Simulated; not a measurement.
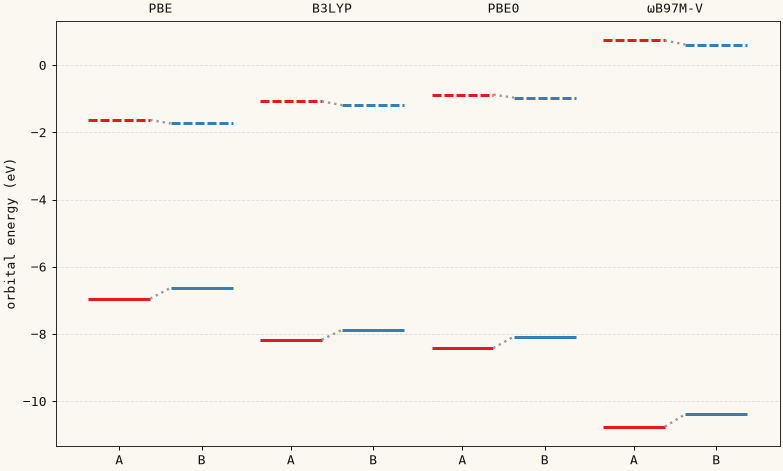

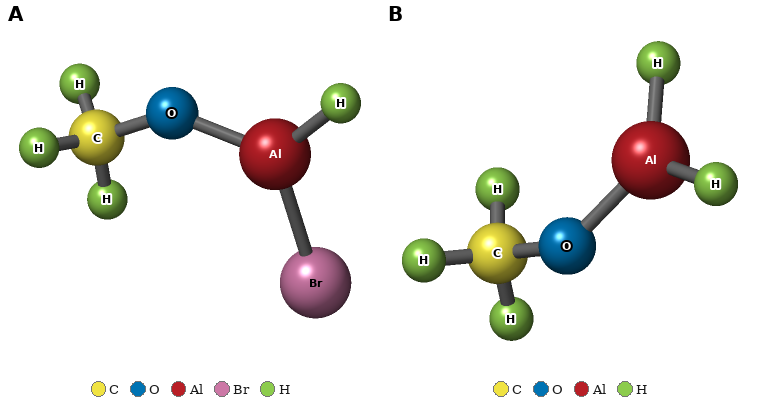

One change: A, CH₄AlBrO (SMILES C[O][AlH][Br]), becomes B, CH₅AlO (SMILES C[O][AlH2]). Br on Al is replaced by H. HOMO (solid) and LUMO (dashed) computed in def2-TZVPP at PBE0-D4/def2-TZVP geometries, both minima by their frequencies, gas phase. Empty levels above zero depend strongly on the basis.

What does the change do to HOMO and LUMO?

PBE: the HOMO rises by 0.33 eV, the LUMO falls by 0.10 eV, and the separation goes from 5.32 to 4.89 eV. B3LYP: the HOMO rises by 0.30 eV, the LUMO falls by 0.11 eV, and the separation goes from 7.10 to 6.68 eV. PBE0: the HOMO rises by 0.34 eV, the LUMO falls by 0.09 eV, and the separation goes from 7.54 to 7.11 eV. ωB97M-V: the HOMO rises by 0.37 eV, the LUMO falls by 0.13 eV, and the separation goes from 11.49 to 10.99 eV.

Do the functionals agree on the effect?

They agree on the direction for both levels; the HOMO shift lies between 0.30 and 0.37 eV and the LUMO shift between −0.13 and −0.09 eV, while the separations themselves differ by up to 6.2 eV between functionals.

Known limits of this run: one conformer of each flexible molecule.
